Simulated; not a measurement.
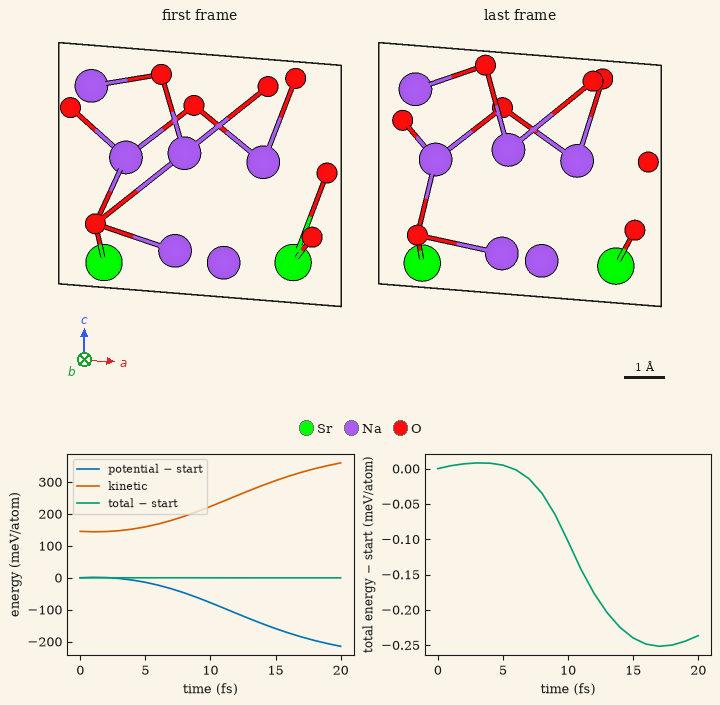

First-principles dynamics of an amorphous cell of composition Na3SrO4 (16 atoms in the cell), 20 fs long. A ball-and-stick model of the simulation cell, seen along the b axis. Bonds to atoms that aren't drawn are left out.

Method: DFT, PAW plane waves, PBE. Settings: plane-wave cutoff 420 eV; k-point mesh 2 × 3 × 3; Gaussian smearing 0.1 eV; constant energy (NVE); velocities drawn for 1200 K; time step 1 fs.

Q: How well is the energy conserved, and can the run be trusted?

A: The total energy stays between −0.25 and 0.0081 meV per atom of its start. A straight-line fit has a slope that amounts to −0.34 meV per atom over 20 fs (0.1 % of the mean kinetic energy), and the ripple about it is under 0.1 % of the kinetic energy's fluctuation. With a drift under 2 % and a ripple under 7 %, the integration is accurate. The mean temperature in the second half is 2467 K (standard deviation 364 K). It is well above the start because potential energy is released as heat. The potential energy still changes at the end, so equilibrium isn't shown. The potential energy in the second half lies on average 154 meV per atom below the first frame.

Limits of the set-up: the periodic images lie only 5.4 Å apart, so the values are limited by the cell's size.

The run took 84 s on 2 threads of Intel(R) Xeon(R) Platinum 8488C (Sapphire Rapids), on a shared host, peak memory 0.7 GiB.
